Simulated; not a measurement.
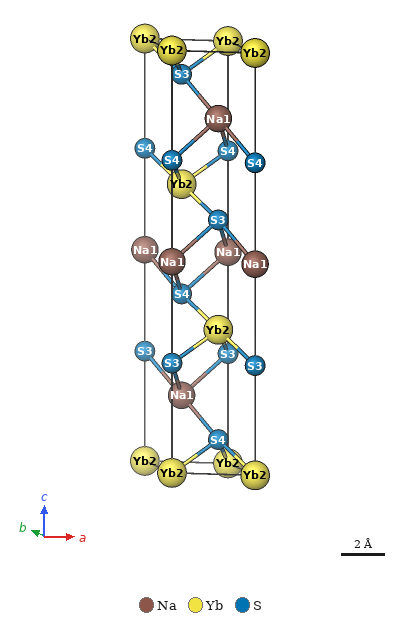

*The structure as given in the input (ball-and-stick view of the cell 3 times as large as that of the calculation, set on its symmetry axes, seen slightly off an axis; atoms are numbered from 1 in the order of the input). An atom can appear more than once, as a periodic image.*

## Run report: NaYbS$_{2}$, geometry relaxation (part 1 of 2)

NaYbS$_{2}$ (R-3m, 4 atoms in the cell), computed with DFT RPBE+U, scalar-relativistic, plane waves, PAW, Ueff = 6 eV on Yb f.

The run did not end well. It belongs to a series of runs on one base structure; here: volume × 1.02. Figures and captions count atoms from 1; the log counts them from 0 in places.

Input file:
```yaml
crystal:
  lattice:
    - [2.0140594559, 1.162817769, 6.7637886879]
    - [-2.0140594559, 1.162817769, 6.7637886879]
    - [0.0, -2.3256355381, 6.7637886879]
  atoms:
    - { symbol: Na, position: [0.5, 0.5, 0.5] }
    - { symbol: Yb, position: [0.0, 0.0, 0.0], spin: 0.95 }
    - { symbol: S, position: [0.2599683826, 0.2599683826, 0.2599683826] }
    - { symbol: S, position: [0.7400316174, 0.7400316174, 0.7400316174] }
basis:
  ecutwfc: 420
  ecutrho_ratio: 4
kpoints:
  mp_grid: { grid: [8, 8, 8] }
hamiltonian:
  xc: rpbe
  hubbard:
    sites:
      - { species: Yb, l: f, u_eff: 6.0, starting_ns: start.occupation_matrices }
    ns_hold: { iters: 6 }
scf:
  occupations: { method: gaussian, width: 0.05 }
  lower_state_search: "off"
output:
  forces: true
  stress: true
  eigenvalues: true
  populations: true
magnetization:
  spin_polarized: true
relax:
  f_tol: 0.01
  max_steps: 40
  cell: { stress_tol: 0.1, fix: [volume] }
```

Run on 4 threads of Arm Neoverse V1, 24 GiB of memory available, shared host.

Launched with:
```bash
dft run input.yaml --threads 4 --pin off --max-ram 6144MiB --backend cpu --events-out ev --progress --plain --runs-dir out
```

The program's output:
```
basis.fft_grid_basis auto: the FFT boxes are laid along the combinations [[1, 0, -1], [0, 1, -1], [0, 0, 1]] of the cell's own vectors, 4.028, 4.028 and 7.152 Å long. The dense box has 27×27×48 points. Along the cell's own vectors, as sized, it would have 48×48×48, 3.16 times as many. Of the 12 symmetry operations that the crystal satisfies within crystal.symmetry.tolerance (time reversal apart; of a slab, those that keep its plane) the dense box along the cell's own vectors carries 12, and the one as laid loses 8 of those. basis.fft_grid_basis: typed keeps the cell's own vectors: state it where this run's energies or levels are differenced outside the engine with another run's, or held beside a run that keeps those vectors.
Na: projections on atomic orbitals take those of the free atom [He] 2s2 2p6 3s1, of charge +0.00 (hamiltonian.pseudopotentials.projection_atoms); the dataset's partial waves leave at most 1.8e-8 of an orbital's norm unspanned inside its sphere
Yb: projections on atomic orbitals take those of the free atom [Kr 4d10] 4f14 5s2 5p6 5d0 6s2, of charge +0.00 (hamiltonian.pseudopotentials.projection_atoms); the dataset's partial waves leave at most 1.5e-4 of an orbital's norm unspanned inside its sphere
S: projections on atomic orbitals take those of the free atom [Ne] 3s2 3p4, of charge +0.00 (hamiltonian.pseudopotentials.projection_atoms); the dataset's partial waves leave at most 1.6e-7 of an orbital's norm unspanned inside its sphere
hamiltonian.hubbard.sites[].starting_ns: atoms 1 take their starting occupation matrices from start.occupation_matrices, whose run converged (SHA-256 )
Engine: dft, aarch64-unknown-linux-gnu
Pseudopotentials: kind: paw
Pseudopotential: Na, paw, valence charge 9, recommended cutoff 420 eV (normal), Na.paw
Pseudopotential: Yb, paw, valence charge 24, recommended cutoff 420 eV (normal), Yb.paw
Pseudopotential: S, paw, valence charge 6, recommended cutoff 420 eV (normal), S.paw
Functional definition: RPBE
  parameter kappa = 0.804
  parameter beta = 0.06672455060314922
  exchange = rpbe_x(kappa = kappa, mu = beta*pi^2/3)
  correlation = pbe_c(beta = beta)
Crystal: 4 atoms, lattice volume = 95.044 Å³
Basis set: ecut = 420 eV, 1865 PW (Γ), FFT grids on a1−a3, a2−a3, a3, exchange–correlation on 54×54×96 points (8 copies of the dense FFT grid, shifted against one another)
Bands: 28, of which v1, the nominal top of the filled ones, is band 23 counted from 1 (22 counted from 0)
Symmetry: 12 space group operations
Space group: R-3m (ITA 166), of the structure as read, at distance tolerance 4.6e-5 Å
Magnetic group: BNS 166.97 (UNI 1327), of the structure as read, at distance tolerance 4.6e-5 Å
k-points: 65 of 512
Non-local potential: Na, projectors of the file, l = 0: 3, l = 1: 2, l = 2: 1
Non-local potential: Yb, projectors of the file, l = 0: 3, l = 1: 2, l = 2: 2, l = 3: 3
Non-local potential: S, projectors of the file, l = 0: 2, l = 1: 2, l = 2: 2
PAW form: soft (Blöchl's): semilocal exchange-correlation on the pseudo side does not see the compensation charge
PAW frozen core: Na, regenerated for the run's functional, and the local potential with it (the file was generated under x = pbe(κ = 0.804, μ = 0.2195149727645171), c = pbe(β = 0.06672455060314922))
PAW frozen core: Yb, regenerated for the run's functional, and the local potential with it (the file was generated under x = pbe(κ = 0.804, μ = 0.2195149727645171), c = pbe(β = 0.06672455060314922))
PAW frozen core: S, regenerated for the run's functional, and the local potential with it (the file was generated under x = pbe(κ = 0.804, μ = 0.2195149727645171), c = pbe(β = 0.06672455060314922))
PAW one-centre angular grid: Na, 110 points (default); XC on 64 Gauss nodes
PAW one-centre angular grid: Yb, 590 points (default); XC on 64 Gauss nodes
PAW one-centre angular grid: S, 110 points (default); XC on 64 Gauss nodes
Initial density: superposition of atomic densities (chi_scale 0.1, normalization cell, long waves kept (reshape's long-wave potential 0.15 eV rms))
Starting moments: Σ|m| = 0.95 μB on 1 of 4 sites
Initial wavefunctions: pseudopotential atomic-orbital guess
Functional: x = rpbe, c = pbe(β = 0.06672455060314922)
SCF iter   1: F=—  HF=-17114.333654 eV  |F-HF|=—  |Δ(HF+E_count)|=         —  Δρ=5.11e-2 (↑2.39e-2 ↓5.11e-2)  dr2=6.15e0  dr2_m=3.05e-1  M=1.000 μB ∫|m|=1.037 μB  β_m=1.00  ethr=3.10e-3  ⟨swp⟩=6.0  Hψ=15137  notcnv=0
preconditioner: auto → Resta (q_TF=auto, 2.409 Å⁻¹)  ε∞=4.7  [insulator: Δε(μ)=3.220 eV  Ē_g=11.734 eV  σ=0.050 eV  W_gap=1.00  n_scr=28 (ndim 8)  ℏωp=22.5 eV  f_vac=0.000  D(μ)=0.00/eV (n_scr^D=0)  ε∞_Penn≈4.7]
spin=Collinear: Resta preconditioning applied to the charge; magnetization (m = ρ↑ − ρ↓) channel mixes plain (no charge-response kernel on spin).
SCF iter   2: F=—  HF=-17112.971674 eV  |F-HF|=—  |Δ(HF+E_count)|=    1.36e0  Δρ=1.78e-2 (↑1.78e-2 ↓1.61e-2)  dr2=1.62e0  dr2_m=2.13e-3  M=1.000 μB ∫|m|=1.028 μB  β_m=0.30  ethr=3.10e-3  ⟨swp⟩=3.9  Hψ=8436  notcnv=0  defer=163
SCF iter   3: F=—  HF=-17112.674109 eV  |F-HF|=—  |Δ(HF+E_count)|=   2.98e-1  Δρ=9.90e-3 (↑9.15e-3 ↓9.90e-3)  dr2=1.97e-1  dr2_m=3.65e-2  M=0.973 μB ∫|m|=0.995 μB  β_m=0.30  ethr=3.10e-3  ⟨swp⟩=2.8  Hψ=7195  notcnv=0  defer=147
SCF iter   4: F=—  HF=-17112.731108 eV  |F-HF|=—  |Δ(HF+E_count)|=   5.70e-2  Δρ=8.35e-3 (↑6.81e-3 ↓8.35e-3)  dr2=2.37e-1  dr2_m=7.16e-4  M=1.000 μB ∫|m|=1.022 μB  β_m=1.00  ethr=4.37e-4  ⟨swp⟩=2.8  Hψ=7369  notcnv=0  defer=148
SCF iter   5: F=—  HF=-17113.388428 eV  |F-HF|=—  |Δ(HF+E_count)|=   6.57e-1  Δρ=9.15e-2 (↑9.51e-3 ↓9.15e-2)  dr2=9.46e0  dr2_m=1.73e0  M=0.228 μB ∫|m|=0.253 μB  β_m=0.30  ethr=4.37e-4  ⟨swp⟩=4.3  Hψ=8649  notcnv=0  defer=153
SCF iter   6: F=—  HF=-17112.732126 eV  |F-HF|=—  |Δ(HF+E_count)|=   6.56e-1  Δρ=2.03e-2 (↑5.92e-3 ↓2.03e-2)  dr2=2.45e-1  dr2_m=1.44e-1  M=1.000 μB ∫|m|=1.020 μB  β_m=1.00  ethr=4.37e-4  ⟨swp⟩=4.2  Hψ=9026  notcnv=0  defer=156
SCF iter   7: F=—  HF=-17112.675243 eV  |F-HF|=—  |Δ(HF+E_count)|=   5.69e-2  Δρ=4.70e-3 (↑4.70e-3 ↓1.02e-3)  dr2=2.08e-2  dr2_m=5.69e-3  M=0.998 μB ∫|m|=1.024 μB  β_m=0.30  ethr=4.37e-4  ⟨swp⟩=2.9  Hψ=7741  notcnv=0  defer=146
Mixer restart at iter 7: flushing history
SCF iter   8: F=—  HF=-17112.707795 eV  |F-HF|=—  |Δ(HF+E_count)|=         —  Δρ=3.71e-3 (↑3.71e-3 ↓1.57e-3)  dr2=4.56e-3  dr2_m=6.03e-3  M=0.996 μB ∫|m|=1.020 μB  β_m=0.30  ethr=4.62e-5  ⟨swp⟩=2.0  Hψ=6242  notcnv=0  defer=146
Mixer restart at iter 8: flushing history
spin-set hold released at iteration 8 (site moments contracting): the magnetisation degrees of freedom join the quasi-Newton model from the next iteration; the mixer history was flushed
SCF iter   9: F=—  HF=-17112.723803 eV  |F-HF|=—  |Δ(HF+E_count)|=   1.60e-2  Δρ=2.75e-3 (↑2.75e-3 ↓1.27e-3)  dr2=2.20e-3  dr2_m=3.49e-3  M=0.997 μB ∫|m|=1.020 μB  β_m=0.65  ethr=1.01e-5  ⟨swp⟩=2.0  Hψ=4556  notcnv=0  defer=146
SCF iter  10: F=—  HF=-17112.740117 eV  |F-HF|=—  |Δ(HF+E_count)|=   1.63e-2  Δρ=3.11e-4 (↑2.31e-4 ↓3.11e-4)  dr2=2.95e-4  dr2_m=5.85e-6  M=0.999 μB ∫|m|=1.022 μB  β_m=0.64  ethr=4.89e-6  ⟨swp⟩=2.2  Hψ=7143  notcnv=0  defer=146
SCF iter  11: F=—  HF=-17112.740508 eV  |F-HF|=—  |Δ(HF+E_count)|=   3.92e-4  Δρ=2.14e-3 (↑1.02e-4 ↓2.14e-3)  dr2=4.91e-3  dr2_m=9.24e-4  M=0.994 μB ∫|m|=1.017 μB  β_m=0.41  ethr=6.56e-7  ⟨swp⟩=2.0  Hψ=6431  notcnv=0  defer=146  recentre
SCF iter  12: F=—  HF=-17112.740138 eV  |F-HF|=—  |Δ(HF+E_count)|=   3.70e-4  Δρ=6.50e-4 (↑6.78e-5 ↓6.50e-4)  dr2=3.47e-4  dr2_m=1.08e-4  M=0.997 μB ∫|m|=1.021 μB  β_m=0.71  ethr=6.56e-7  ⟨swp⟩=2.0  Hψ=6311  notcnv=0  defer=146
SCF iter  13: F=—  HF=-17112.740239 eV  |F-HF|=—  |Δ(HF+E_count)|=   1.00e-4  Δρ=9.56e-4 (↑3.02e-5 ↓9.56e-4)  dr2=9.77e-4  dr2_m=1.95e-4  M=0.997 μB ∫|m|=1.020 μB  β_m=0.73  ethr=6.56e-7  ⟨swp⟩=1.2  Hψ=4114  notcnv=0  defer=134  recentre
SCF iter  14: F=—  HF=-17112.740171 eV  |F-HF|=—  |Δ(HF+E_count)|=   6.82e-5  Δρ=2.56e-4 (↑1.53e-5 ↓2.56e-4)  dr2=6.16e-5  dr2_m=1.54e-5  M=0.998 μB ∫|m|=1.022 μB  β_m=0.69  ethr=6.56e-7  ⟨swp⟩=2.0  Hψ=4757  notcnv=0  defer=134
SCF iter  15: F=—  HF=-17112.740168 eV  |F-HF|=—  |Δ(HF+E_count)|=   2.55e-6  Δρ=3.73e-5 (↑8.10e-6 ↓3.73e-5)  dr2=1.24e-6  dr2_m=4.19e-7  M=0.998 μB ∫|m|=1.022 μB  β_m=0.85  ethr=1.37e-7  ⟨swp⟩=2.0  Hψ=4812  notcnv=0  defer=134
SCF iter  16: F=—  HF=-17112.740168 eV  |F-HF|=—  |Δ(HF+E_count)|=   4.09e-7  Δρ=1.57e-5 (↑1.41e-6 ↓1.57e-5)  dr2=2.29e-7  dr2_m=5.35e-8  M=0.998 μB ∫|m|=1.022 μB  β_m=0.92  ethr=2.74e-9  ⟨swp⟩=2.0  Hψ=6193  notcnv=0  defer=134
SCF iter  17: F=-17112.740168 eV  HF=-17112.740168 eV  |F-HF|=1.38e-8  |Δ(HF+E_count)|=   4.79e-8  Δρ=2.87e-6 (↑8.49e-7 ↓2.87e-6)  dr2=4.26e-9  dr2_m=2.59e-9  M=0.998 μB ∫|m|=1.022 μB  ethr=2.22e-10  ⟨swp⟩=12.0  Hψ=19766  notcnv=0
SCF 1 converged in 17 iterations: F = -17112.740168 eV  dr2 = 4.26e-9
  greatest PAW one-centre occupation: 0.999 electrons in one spin orbital (limit 2), on the Na atom at site 0 (counted from 0), in its partial waves of l = 0
relax step   1: F+E_penalty+E_count = -17112.74016849 eV  Δ(F+E_penalty+E_count) = +0.000e0 eV  max|allowed force component| = 9.805e-2 eV/Å  Δτ_max = 0.0000 Å  P = -0.950 GPa  Ω = 95.044 Å³  fix = [volume]  reactions: volume -0.950 GPa  (17 SCF iters, dr2 threshold 1.00e-7 eV, accepted)
Initial density: handed on by an earlier stage of this run
Starting moments: Σ|m| = 0.95 μB on 1 of 4 sites; this step starts from the density that it was given
Initial wavefunctions: those handed on with the density
iter 1 solved again at ethr=6.35e-6 eV; its pass at ethr=3.10e-3 eV (dr2=2.86e-3 eV) is discarded
```
